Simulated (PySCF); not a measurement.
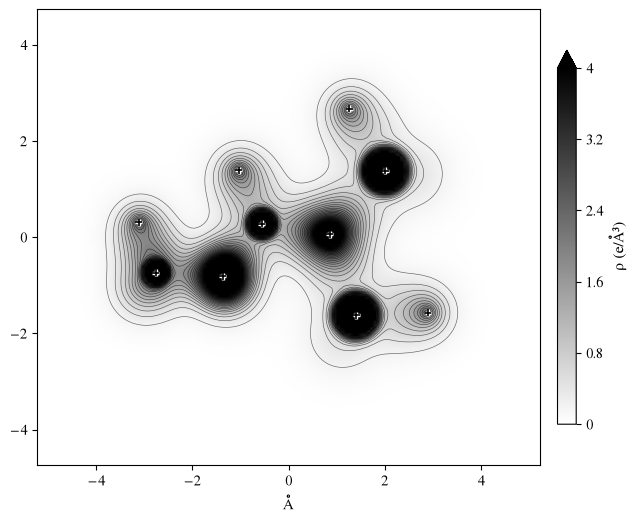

The total electron density on a plane through atoms (crosses mark nuclei in the plane).

All numbers below come from DFT single point, gas phase, functional wB97X (PySCF 2.14.0, density-fitted response routines).

Candidates:
A. CH$_{10}$BNOSi$_{2}$ (SMILES COBN([SiH3])[SiH3])
B. C$_{3}$H$_{9}$P (SMILES CP(C)C)
C. C$_{3}$H$_{3}$N (SMILES C=CC#N)

Q: Which system is this?

A: Candidate A: CH$_{10}$BNOSi$_{2}$ on the plane of atoms O2, B3 and N4, which holds C, O, B, N, Si and H. B–O (1.36 Å): the density is about 2.1 e/Å³ at the midpoint. C–O (1.40 Å): the density is about 2.1 e/Å³ at the midpoint, with its minimum of 1.7 e/Å³ about 0.5 Å from C.

Time and hardware: 3 timed runs behind this (inputs of 7 to 16 atoms) took 7.5 to 19 s of wall time each, on one thread of various AMD EPYC, Arm Neoverse and Intel Xeon processors. The hosts were shared with other jobs.
